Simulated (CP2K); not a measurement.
# PM6 run of C2H2BF2 (SMILES [H]/[C]=C\B(F)F)

What is the energy difference between two shapes of C2H2BF2 at PM6? 

Program for the calculation: CP2K 2026.2.

3 further runs of the same task are left out: 3 set aside as unsound or not needed.

**1. The system as given**

C2H2BF2: 7 atoms, total charge 0, spin state doublet. As SMILES, `[H]/[C]=C\B(F)F`. Geometry: relaxed at GFN2-xTB.

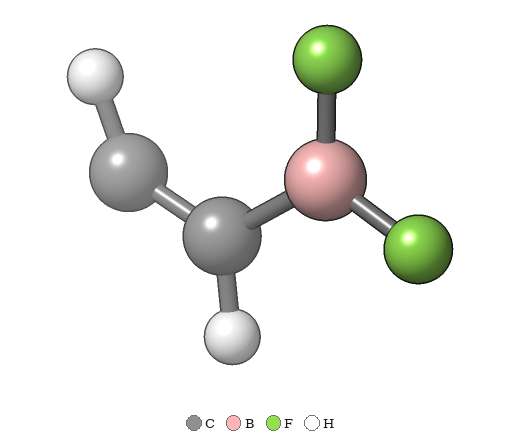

Viewed from a chosen angle; carbon grey, boron pink, fluorine green, hydrogen white.

**2. The energy at PM6**

Input file job.inp:

```
&GLOBAL
 PROJECT_NAME job
 RUN_TYPE ENERGY
 PRINT_LEVEL MEDIUM
&END GLOBAL

&FORCE_EVAL
 METHOD Quickstep
 &DFT
  CHARGE 0
  MULTIPLICITY 2
  SPIN_POLARIZED T
  &QS
   METHOD PM6
   EPS_DEFAULT 1.0E-10
   &SE
    &COULOMB
     CUTOFF [angstrom] 50
     RC_RANGE [angstrom] 0
    &END COULOMB
    &EXCHANGE
     CUTOFF [angstrom] 50
     RC_RANGE [angstrom] 0
    &END EXCHANGE
   &END SE
  &END QS
  &POISSON
   PERIODIC NONE
   POISSON_SOLVER ANALYTIC
  &END POISSON
  &SCF
   SCF_GUESS ATOMIC
   EPS_SCF 1.0E-07
   MAX_SCF 150
   &DIAGONALIZATION
    ALGORITHM STANDARD
   &END DIAGONALIZATION
   &MIXING
    METHOD DIRECT_P_MIXING
    ALPHA 0.4
   &END MIXING
  &END SCF
  &PRINT
   &MOMENTS
    PERIODIC F
    REFERENCE COM
    MAX_MOMENT 1
   &END MOMENTS
   &MO ON
    ENERGIES T
    OCCUPATION_NUMBERS T
    NDIGITS 6
    &EACH
     QS_SCF 0
    &END EACH
    ADD_LAST NUMERIC
   &END MO
   &HIRSHFELD OFF
   &END HIRSHFELD
  &END PRINT
 &END DFT
 &SUBSYS
  &CELL
   ABC [angstrom] 11.5 9.6 10.8
   PERIODIC NONE
  &END CELL
  &COORD
   UNIT bohr
   C     -1.7128289     0.3972960     2.3608348
   C      0.3897749     0.5785774     1.0981765
   B      0.8160026    -0.4029841    -1.6503734
   F     -0.9604155    -1.5215319    -2.9855594
   F      3.0022646    -0.1713037    -2.8166179
   H     -3.5577496    -0.3489946     2.0262021
   H      2.0229518     1.4689219     1.9673372
  &END COORD
  &TOPOLOGY
   &CENTER_COORDINATES
   &END CENTER_COORDINATES
  &END TOPOLOGY
 &END SUBSYS
&END FORCE_EVAL
```

Command:

```console
$ OMP_NUM_THREADS=1 cp2k.psmp -i job.inp > job.out 2>&1
```

Standard output:

```text
CP2K| version string:                                       CP2K version 2026.2
[...]
 GLOBAL| Method name                                                        CP2K
[...]
 GLOBAL| Run type                                                         ENERGY
[...]
                             - Atoms:                                          7
[...]
                             - Spherical basis functions:                     22
[...]
 Number of electrons:                                                         14
[...]
     1 P_Mix/Diag. 0.40E+00    0.0     0.42814982       -41.4307320463 -4.14E+01
[...]
    28 DIIS/Diag.  0.31E-07    0.0     0.00000007       -46.7048257148 -2.84E-14
  *** SCF run converged in    28 steps ***
  Core-core repulsion energy [eV]:                           1699.83538696310688
  Core Hamiltonian energy [eV]:                             -2117.71119362412037
  Two-electron integral energy [eV]:                        -1706.05426763459946
  Electronic energy [eV]:                                   -2970.73832744142010
  Total energy [eV]:                                        -1270.90294047831321
  Atomic reference energy [eV]:                              1265.61142734024088
  Heat of formation [kcal/mol]:                              -122.02520149167417
[...]
 SE_DIPOLE| Moment [Debye]          0.60320775      -0.25741075      -1.12543198
 SE_DIPOLE| Derivative [a.u.]       0.00000000       0.00000000       0.00000000
 ENERGY| Total FORCE_EVAL ( QS ) energy [hartree]            -46.704825714775346
[...]
```

Wall time 0.51 s (1 thread of Arm Neoverse N1, shared host); peak memory 0.14 GiB.

**3. The distorted shape at the same level**

Input file run.inp:

```
&GLOBAL
    PROJECT run
    RUN_TYPE ENERGY
    PRINT_LEVEL MEDIUM
&END GLOBAL

&FORCE_EVAL
    METHOD QUICKSTEP
    &DFT
        MULTIPLICITY 2
        SPIN_POLARIZED T
        &QS
            METHOD PM6
            EPS_DEFAULT 1.0E-10
            &SE
                &COULOMB
                    CUTOFF [angstrom] 50
                    RC_RANGE [angstrom] 0
                &END COULOMB
                &EXCHANGE
                    CUTOFF [angstrom] 50
                    RC_RANGE [angstrom] 0
                &END EXCHANGE
            &END SE
        &END QS
        ! isolated system
        &POISSON
            PERIODIC NONE
            POISSON_SOLVER ANALYTIC
        &END POISSON
        &SCF
            SCF_GUESS ATOMIC
            EPS_SCF 1.0E-07
            MAX_SCF 150
            &DIAGONALIZATION
                ALGORITHM STANDARD
            &END DIAGONALIZATION
            &MIXING
                METHOD DIRECT_P_MIXING
                ALPHA 0.4
            &END MIXING
        &END SCF
        &PRINT
            &MOMENTS
                PERIODIC F
                REFERENCE COM
                MAX_MOMENT 1
            &END MOMENTS
            &MO ON
                ENERGIES T
                OCCUPATION_NUMBERS T
                NDIGITS 6
                &EACH
                    QS_SCF 0
                &END EACH
                ADD_LAST NUMERIC
            &END MO
            &HIRSHFELD OFF
            &END HIRSHFELD
        &END PRINT
    &END DFT
    &SUBSYS
        &CELL
            ABC 11.5 9.7 10.8
            PERIODIC NONE
        &END CELL
        &COORD
            UNIT bohr
            C     -1.6039939     0.4460018     2.2119925
            C      0.3395951     0.5124200     1.0407043
            B      0.6881419    -0.4399131    -1.6996008
            F     -0.9162961    -1.6077336    -3.1004604
            F      3.0056226     0.1253002    -2.7924332
            H     -3.5386463    -0.3953061     2.0373459
            H      2.1643789     1.5755762     1.9727323
        &END COORD
        &TOPOLOGY
            &CENTER_COORDINATES
            &END CENTER_COORDINATES
        &END TOPOLOGY
    &END SUBSYS
&END FORCE_EVAL
```

Command:

```console
$ OMP_NUM_THREADS=1 cp2k.psmp -i run.inp > run.out 2>&1
```

Standard output:

```text
CP2K| version string:                                       CP2K version 2026.2
[...]
 GLOBAL| Method name                                                        CP2K
[...]
 GLOBAL| Run type                                                         ENERGY
[...]
                             - Atoms:                                          7
[...]
                             - Spherical basis functions:                     22
[...]
 Number of electrons:                                                         14
[...]
     1 P_Mix/Diag. 0.40E+00    0.0     0.43998106       -41.4158584883 -4.14E+01
[...]
    29 DIIS/Diag.  0.57E-07    0.0     0.00000010       -46.6788961327 -4.97E-14
  *** SCF run converged in    29 steps ***
  Core-core repulsion energy [eV]:                           1700.68739870541276
  Core Hamiltonian energy [eV]:                             -2119.70079102903401
  Two-electron integral energy [eV]:                        -1702.36793668595919
  Electronic energy [eV]:                                   -2970.88475937201338
  Total energy [eV]:                                        -1270.19736066660062
  Atomic reference energy [eV]:                              1265.61142734024088
  Heat of formation [kcal/mol]:                              -105.75414320530328
[...]
 SE_DIPOLE| Moment [Debye]          0.87673717      -0.04202883      -1.11847438
 SE_DIPOLE| Derivative [a.u.]       0.00000000       0.00000000       0.00000000
 ENERGY| Total FORCE_EVAL ( QS ) energy [hartree]            -46.678896132677210
[...]
```

Run time: 0.53 s. Hardware: 1 thread of Arm Neoverse N1, shared host; peak memory 0.14 GiB.

**4. Summary of results**

At PM6:

| quantity | value |
| --- | --- |
| first shape: total energy | -46.70483 Eh |
| first shape: dipole moment | 1.30 D |
| first shape: HOMO energy (highest over α and β) | -9.86 eV |
| first shape: heat of formation | -122.0 kcal/mol |
| distorted shape: total energy | -46.67890 Eh |
| distorted shape: dipole moment | 1.42 D |
| distorted shape: HOMO energy (highest over α and β) | -9.41 eV |
| distorted shape: heat of formation | -105.8 kcal/mol |
| energy change with the atoms displaced | 0.706 eV |

What this shows: With the atoms displaced the energy rises by 0.71 eV (68.1 kJ/mol). The first shape isn't relaxed at this level, so the change isn't measured from a minimum.
